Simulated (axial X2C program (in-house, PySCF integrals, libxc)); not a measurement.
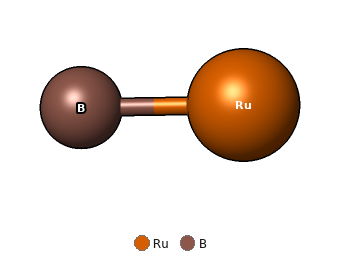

**Figure 1.** The molecule at the reference distance of 1.719 Å.

## Run report: RuB⁻, relativistic diatomic calculation

RuB⁻, single determinant with Ω = 2 (not the lowest found). The distance is the PBE0 minimum at charge −1. Computed at this level: expectation values, HF and Kohn-Sham, two-component X2C with atomic mean-field Coulomb and Gaunt terms, Ru dyall-acv3z, B dyall-av3z (cores contracted) (axial X2C program (in-house, PySCF integrals, libxc)).

### Input
```
{"zs": [44, 5], "q": -1, "bas": ["dyall-acv3z", "dyall-av3z"], "r0": 2.1, "levels": ["PBE0", "HF", "LDA", "r2SCAN", "BHandHLYP"], "nst": 3}
```

The line is the task of a batch: nuclear charges, charge, bases, the levels to run, a first guess of the distance and further settings. This report covers the levels named above. The log is that of the reference distance, started from orbitals converged before.

The run was one of a batch that the task file lists, launched with:
```bash
python <driver script> task.json out
```

### The program's output
```
two-component X2C + atomic mean field  PBE0
basis functions 217  fitting functions 1048  grid points 5076
iter        total energy     max residual
   1      -4553.045040463     1.08e-05
   2      -4553.045040474     1.03e-05
   3      -4553.045040477     7.52e-06
   4      -4553.045040478     7.90e-06
converged
one-electron -6420.18977032  Coulomb 1940.20483767  exact exchange -34.05926464  xc functional -104.48646976  nuclear repulsion 67.72483211  atomic mean-field constant -2.23920554
```

### Expectation values by level of theory

```csv
quantity,PBE0,HF,LDA,r2SCAN,BHandHLYP
effective field for an electron dipole moment (GV/cm),2.75,4.54,2.80,2.97,2.84
field gradient at the first nucleus (a.u.),−0.161,1.00,−0.412,−0.319,0.141
field gradient at the second nucleus (a.u.),−0.104,0.0512,−0.112,−0.0996,−0.109
"A∥/gI, first nucleus (MHz)",−332,25.8,−388,−331,−338
"A∥/gI, second nucleus (MHz)",−19.2,−31.8,−25.0,−28.0,−20.6
```

Each column comes from one determinant with 2 or more unpaired spinors, which can mix states, in a basis with contracted cores. The levels disagree widely: A∥/gI at the first nucleus runs from −388 to 25.8 MHz, the field gradient at the first nucleus runs from −0.412 to 1.00 a.u. and the field gradient at the second nucleus runs from −0.112 to 0.0512 a.u. They may not all have settled in the same state, and these values aren't reliable properties of the molecule.

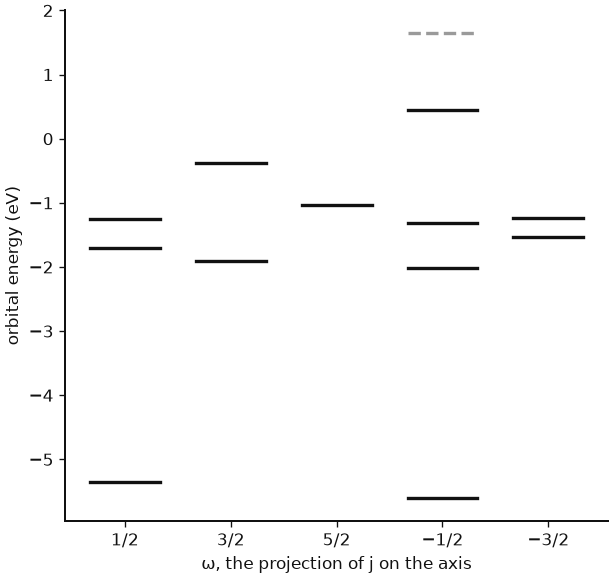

**Figure 2.** Orbital energies (PBE0) near the frontier at 1.72 Å, filled (solid) and empty (dashed). The highest filled spinor (−1/2; 44 % Ru s, 23 % B p) lies at 0.45 eV, the lowest empty one (−1/2; 88 % Ru p, 7 % Ru s) at 1.65 eV. A filled level above zero is held only by the finite basis .

### Results in brief

- outcome: converged; the levels of theory disagree widely; a filled level lies above zero
- hardware: 1 thread of Arm Neoverse N1, 60 GiB of memory available, shared host
- wall time: 10 s
- peak memory: 0.4 GiB

### Remarks

The highest filled level (PBE0, up to 0.45 eV) lies above zero. That is common for anions, where the functional's self-interaction leaves the outer electrons unbound; only the finite basis holds them, so such levels depend on it.
